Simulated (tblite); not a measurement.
## Run report: GeH$_{2}$F$_{3}$ (charge −1), geometry relaxation

- system: GeH$_{2}$F$_{3}$, charge −1, SMILES [F][GeH2-]([F])[F]
- method: GFN2-xTB geometry optimisation, gas phase (tblite 0.8.0)

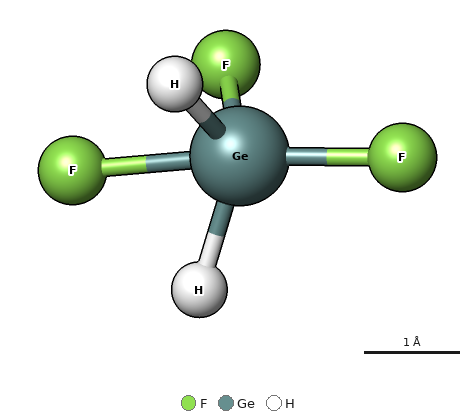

Figure 1. The structure as given in the input (ball-and-stick view, seen at a tilt). Sticks mark near contacts. Bond lengths as drawn: F–Ge 1.71 to 1.86 Å and Ge–H 1.50 to 1.53 Å.

**Summary**

| quantity | value |
| --- | --- |
| outcome | converged |
| total energy | −476.6434 eV |
| hardware | 1 CPU thread, shared host |
| peak memory | 0.51 GiB |

**Input file**
```
{"job": {"kind": "relax", "xc": "GFN2-xTB", "basis": "xTB"}, "charge": -1, "multiplicity": 1}
F     -1.245100     1.090700    -0.032100
Ge    -0.021900    -0.107400    -0.022700
F      1.501300     0.763800    -0.104100
H     -0.052200    -0.772500     1.350000
H     -0.149000    -0.951900    -1.261100
F     -1.654900    -0.988400    -0.182700
```

The first line tells a small driver script what to run in tblite; the rest is the geometry in Å.

Launch command:
```bash
OMP_NUM_THREADS=1 python <driver script> task.json out
```

**What the program printed**
```
step      E/eV     max force
  0    -475.35862    3.228
  1    -475.74573    2.450
  2    -476.39041    0.987
  3    -476.52063    0.697
  4    -476.56473    0.703
  5    -476.58522    0.647
  6    -476.60777    0.469
  7    -476.62121    0.475
  8    -476.63037    0.390
  9    -476.63433    0.189
 10    -476.63563    0.082
 11    -476.63625    0.072
 12    -476.63687    0.074
 13    -476.63759    0.086
 14    -476.63823    0.085
 15    -476.63874    0.085
 16    -476.63932    0.093
 17    -476.64019    0.082
 18    -476.64125    0.092
 19    -476.64203    0.080
 20    -476.64237    0.053
 21    -476.64251    0.040
 22    -476.64262    0.037
 23    -476.64273    0.036
 24    -476.64280    0.026
 25    -476.64285    0.025
 26    -476.64290    0.022
 27    -476.64297    0.027
 28    -476.64301    0.021
 29    -476.64304    0.017
 30    -476.64307    0.022
 31    -476.64311    0.026
 32    -476.64319    0.045
 33    -476.64332    0.053
 34    -476.64341    0.035
 35    -476.64345    0.010
```

**Trajectory as extended XYZ (Å, eV, eV/Å), 16 of the 36 frames kept, from step=0 to step=35**
```
6
Properties=species:S:1:pos:R:3:forces:R:3 step=0 energy=-475.35862
F    -1.2451    1.0907   -0.0321    0.5740   2.4240   0.1240
Ge   -0.0219   -0.1074   -0.0227   -1.6950  -2.1690  -0.1570
F     1.5013    0.7638   -0.1041    0.7390   0.6840   0.0370
H    -0.0522   -0.7725    1.3500    0.7360   0.4650   0.0040
H    -0.1490   -0.9519   -1.2611    2.0750   0.5810  -0.7660
F    -1.6549   -0.9884   -0.1827   -2.4300  -1.9850   0.7580
6
Properties=species:S:1:pos:R:3:forces:R:3 step=2 energy=-476.39041
F    -1.1998    1.2236   -0.0259    0.6000   0.2270  -0.0050
Ge   -0.1303   -0.2173   -0.0271   -0.8500   0.2590  -0.0260
F     1.5314    0.7953   -0.1017   -0.3690  -0.2360   0.0320
H    -0.0046   -0.7449    1.3535    0.3670   0.0980   0.2320
H    -0.0208   -0.9191   -1.3153    0.8200   0.1510  -0.5280
F    -1.7978   -1.1032   -0.1362   -0.5680  -0.4980   0.2940
6
Properties=species:S:1:pos:R:3:forces:R:3 step=5 energy=-476.58522
F    -1.1363    1.2949   -0.0243    0.1710  -0.1920  -0.0540
Ge   -0.2319   -0.2459   -0.0371    0.1290   0.2560  -0.0470
F     1.5094    0.7852   -0.0975   -0.5200  -0.3840   0.0330
H     0.0420   -0.7236    1.3673    0.0330   0.0870  -0.1200
H     0.0938   -0.8869   -1.3679    0.0820   0.2110   0.1040
F    -1.8988   -1.1893   -0.0932    0.1050   0.0230   0.0850
6
Properties=species:S:1:pos:R:3:forces:R:3 step=7 energy=-476.62121
F    -1.1094    1.2864   -0.0291   -0.0920   0.1580  -0.0690
Ge   -0.2387   -0.2226   -0.0442    0.2940  -0.3580   0.1050
F     1.4564    0.7468   -0.0937   -0.2220  -0.1400   0.0270
H     0.0531   -0.7133    1.3614   -0.0430   0.0960  -0.2010
H     0.1197   -0.8632   -1.3684   -0.0580   0.1670   0.1010
F    -1.9030   -1.1997   -0.0787    0.1210   0.0770   0.0360
6
Properties=species:S:1:pos:R:3:forces:R:3 step=9 energy=-476.63433
F    -1.1078    1.2843   -0.0348   -0.0320   0.0940  -0.0600
Ge   -0.2220   -0.2272   -0.0413   -0.0350  -0.1830   0.0300
F     1.4276    0.7264   -0.0911    0.0110   0.0070   0.0320
H     0.0522   -0.7071    1.3504    0.0080   0.0030   0.0190
H     0.1182   -0.8491   -1.3614   -0.0170   0.0550  -0.0580
F    -1.8901   -1.1929   -0.0745    0.0650   0.0250   0.0370
6
Properties=species:S:1:pos:R:3:forces:R:3 step=12 energy=-476.63687
F    -1.1070    1.2923   -0.0414    0.0110  -0.0520  -0.0510
Ge   -0.2270   -0.2405   -0.0401   -0.0200   0.0680  -0.0090
F     1.4241    0.7233   -0.0872    0.0150  -0.0140   0.0350
H     0.0546   -0.7060    1.3525    0.0010  -0.0250   0.0440
H     0.1202   -0.8411   -1.3680   -0.0350   0.0240  -0.0480
F    -1.8868   -1.1936   -0.0686    0.0280   0.0000   0.0300
6
Properties=species:S:1:pos:R:3:forces:R:3 step=14 energy=-476.63823
F    -1.1070    1.2907   -0.0518   -0.0010  -0.0400  -0.0410
Ge   -0.2299   -0.2427   -0.0400    0.0570   0.0600   0.0200
F     1.4223    0.7190   -0.0807    0.0310  -0.0060   0.0310
H     0.0554   -0.7082    1.3582   -0.0100  -0.0040  -0.0280
H     0.1149   -0.8331   -1.3763   -0.0350   0.0280  -0.0080
F    -1.8775   -1.1912   -0.0622   -0.0420  -0.0370   0.0270
6
Properties=species:S:1:pos:R:3:forces:R:3 step=16 energy=-476.63932
F    -1.1084    1.2850   -0.0629   -0.0090   0.0180  -0.0290
Ge   -0.2268   -0.2396   -0.0386    0.0550  -0.0250   0.0030
F     1.4245    0.7159   -0.0735    0.0430   0.0070   0.0270
H     0.0543   -0.7110    1.3610   -0.0040   0.0140  -0.0550
H     0.1057   -0.8258   -1.3825   -0.0170   0.0410   0.0260
F    -1.8713   -1.1902   -0.0562   -0.0690  -0.0560   0.0280
6
Properties=species:S:1:pos:R:3:forces:R:3 step=19 energy=-476.64203
F    -1.1078    1.2803   -0.0966    0.0020   0.0330   0.0050
Ge   -0.2198   -0.2387   -0.0369   -0.0490  -0.0430  -0.0470
F     1.4369    0.7087   -0.0496    0.0280  -0.0050   0.0090
H     0.0551   -0.7137    1.3601    0.0030   0.0160  -0.0300
H     0.0889   -0.7968   -1.3979   -0.0010   0.0220   0.0550
F    -1.8753   -1.2053   -0.0318    0.0170  -0.0240   0.0080
6
Properties=species:S:1:pos:R:3:forces:R:3 step=21 energy=-476.64251
F    -1.1060    1.2833   -0.1001    0.0010   0.0010   0.0050
Ge   -0.2230   -0.2412   -0.0387   -0.0340   0.0210   0.0000
F     1.4390    0.7071   -0.0464    0.0140  -0.0180   0.0030
H     0.0563   -0.7124    1.3577   -0.0060   0.0080  -0.0200
H     0.0899   -0.7915   -1.3978   -0.0090  -0.0020   0.0150
F    -1.8782   -1.2110   -0.0275    0.0350  -0.0100  -0.0020
6
Properties=species:S:1:pos:R:3:forces:R:3 step=23 energy=-476.64273
F    -1.1059    1.2843   -0.1014   -0.0110   0.0070   0.0040
Ge   -0.2263   -0.2407   -0.0395    0.0070   0.0280   0.0210
F     1.4411    0.7049   -0.0447    0.0050  -0.0180  -0.0010
H     0.0560   -0.7113    1.3553   -0.0070   0.0050  -0.0040
H     0.0885   -0.7895   -1.3963   -0.0060  -0.0100  -0.0140
F    -1.8753   -1.2133   -0.0261    0.0120  -0.0130  -0.0050
6
Properties=species:S:1:pos:R:3:forces:R:3 step=26 energy=-476.64290
F    -1.1079    1.2851   -0.1037   -0.0090   0.0190   0.0070
Ge   -0.2263   -0.2372   -0.0388    0.0110  -0.0090  -0.0140
F     1.4446    0.7012   -0.0422    0.0020  -0.0090  -0.0040
H     0.0545   -0.7104    1.3536   -0.0020   0.0070   0.0200
H     0.0845   -0.7877   -1.3969    0.0010   0.0030  -0.0050
F    -1.8713   -1.2166   -0.0248   -0.0030  -0.0120  -0.0040
6
Properties=species:S:1:pos:R:3:forces:R:3 step=28 energy=-476.64301
F    -1.1097    1.2886   -0.1033    0.0060  -0.0030   0.0070
Ge   -0.2261   -0.2355   -0.0391   -0.0030  -0.0150  -0.0150
F     1.4466    0.6976   -0.0417    0.0040  -0.0010  -0.0060
H     0.0535   -0.7085    1.3542   -0.0040   0.0120   0.0150
H     0.0835   -0.7869   -1.3981   -0.0020   0.0120   0.0040
F    -1.8698   -1.2209   -0.0247    0.0000  -0.0040  -0.0040
6
Properties=species:S:1:pos:R:3:forces:R:3 step=30 energy=-476.64307
F    -1.1098    1.2904   -0.1022    0.0100  -0.0190   0.0050
Ge   -0.2267   -0.2359   -0.0399   -0.0020  -0.0020   0.0090
F     1.4471    0.6958   -0.0423    0.0050   0.0000  -0.0070
H     0.0530   -0.7067    1.3554   -0.0090   0.0130   0.0010
H     0.0839   -0.7861   -1.3986   -0.0050   0.0090  -0.0030
F    -1.8694   -1.2231   -0.0251    0.0010  -0.0010  -0.0060
6
Properties=species:S:1:pos:R:3:forces:R:3 step=33 energy=-476.64332
F    -1.1086    1.2907   -0.0979    0.0040  -0.0210  -0.0010
Ge   -0.2277   -0.2374   -0.0406    0.0060   0.0200   0.0490
F     1.4531    0.6868   -0.0455    0.0030  -0.0020  -0.0040
H     0.0466   -0.6944    1.3614   -0.0110   0.0080  -0.0220
H     0.0801   -0.7775   -1.4021   -0.0030  -0.0050  -0.0180
F    -1.8655   -1.2339   -0.0281    0.0000   0.0000  -0.0040
6
Properties=species:S:1:pos:R:3:forces:R:3 step=35 energy=-476.64345
F    -1.1085    1.2892   -0.0968   -0.0020  -0.0020   0.0000
Ge   -0.2269   -0.2366   -0.0393    0.0020   0.0040   0.0090
F     1.4589    0.6804   -0.0465    0.0010  -0.0010   0.0000
H     0.0413   -0.6863    1.3644   -0.0020   0.0000  -0.0050
H     0.0751   -0.7710   -1.4051    0.0020  -0.0020  -0.0040
F    -1.8617   -1.2413   -0.0295    0.0000   0.0010   0.0010
```

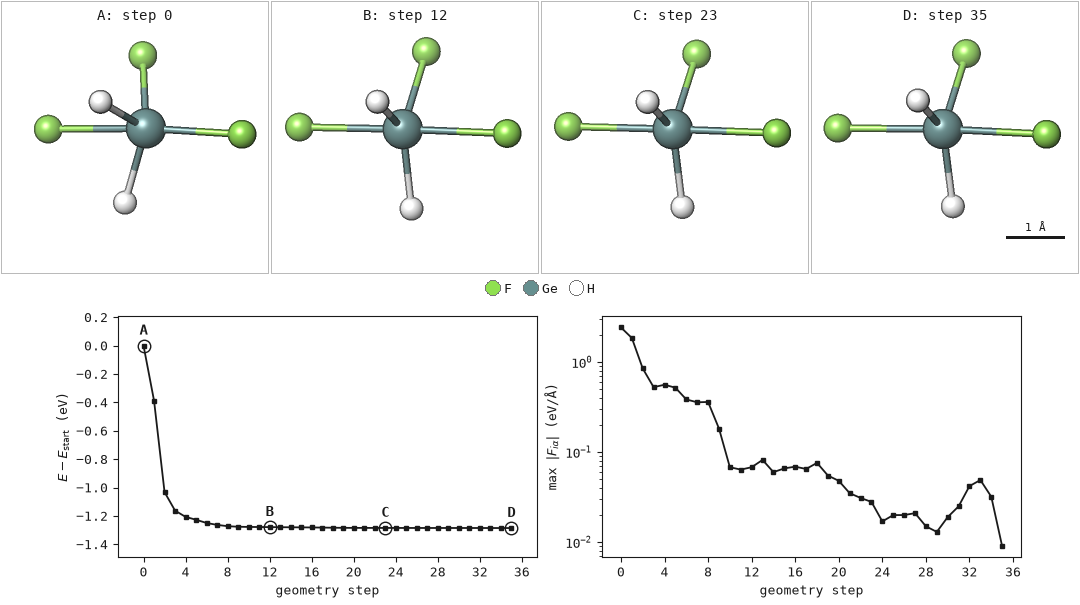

Figure 2. Frames of the relaxation (ball-and-stick view, seen at a tilt) above the curves, on which the letters mark them (steps are counted from 0).

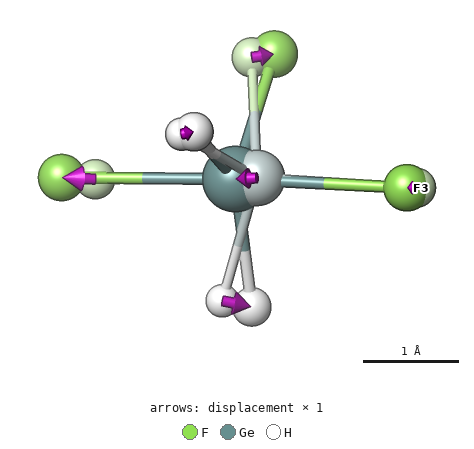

Figure 3. Start (faint) and end (solid) with the displacements as pink arrows, at true length (ball-and-stick view, seen at a tilt). The two geometries are laid on each other by the best rigid fit. Over 35 geometry steps the energy falls by 1.285 eV. Largest force component: 2.4 eV/Å at the start, 0.009 eV/Å at the end. The atom that moves furthest after the best rigid fit is F6 (0.37 Å). Largest moves by element: F 0.37 Å, H 0.32 Å, Ge 0.24 Å. Distances before and after: Ge2–F3 1.757 → 1.919 Å, Ge2–F6 1.862 → 1.919 Å, F1–Ge2 1.712 → 1.763 Å, Ge2–H4 1.526 → 1.498 Å. Among the angles that change: H5–Ge2–F6 65.8° → 89.4°, F3–Ge2–H5 108.3° → 89.4°, F1–Ge2–F6 72.8° → 91.6°. (Atoms are counted from 1 in the order of the input.)

The GFN2-xTB geometry optimisation behind this (6 atoms in its input) took 0.19 s of wall time on one thread of Arm Neoverse V1. The machine was shared, so the time is rough.
